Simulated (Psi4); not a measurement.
CH₃O, SMILES [CH2]O, doublet, geometry in Å:

```xyz
5

C     -0.2834    -0.3307     0.0845
O      0.3219     0.8984     0.0884
H     -1.3211    -0.2831    -0.2249
H      0.3153    -1.2038    -0.1703
H      1.2586     0.7857     0.3095
```

Unscaled harmonic wavenumbers and double-harmonic intensities, B3LYP/6-31G(d), Psi4 1.11, at a geometry relaxed at this level, isolated molecule. Lorentzian lines of 12 cm⁻¹ full width. Close modes add up in the curve.

Predict the infrared spectrum.

Answer. The most intense lines lie at 451.0 cm⁻¹ (100.8 km/mol), 1218.5 cm⁻¹ (87.8 km/mol) and 681.1 cm⁻¹ (60.6 km/mol). It has no imaginary mode, so it is a minimum.

```tsv
cm⁻¹	km/mol
451.0	100.8
681.1	60.6
1072.2	49.3
1218.5	87.8
1381.2	35.9
1507.7	10.6
3125.8	27.5
3270.0	26.8
3761.6	32.1
```

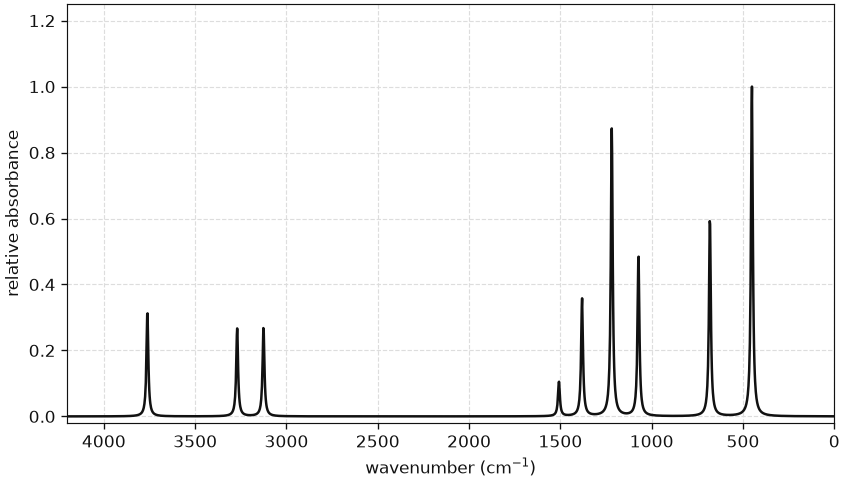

Known limits of this run: double-zeta basis.

Time and hardware: the Psi4 run behind this (5 atoms in its input) needed 83 s (wall time) on one thread of AMD EPYC 9R45 (Zen 5). Command: `psi4 -i ch3o.inp -o ch3o.out -n 1`. The host was shared with other jobs.
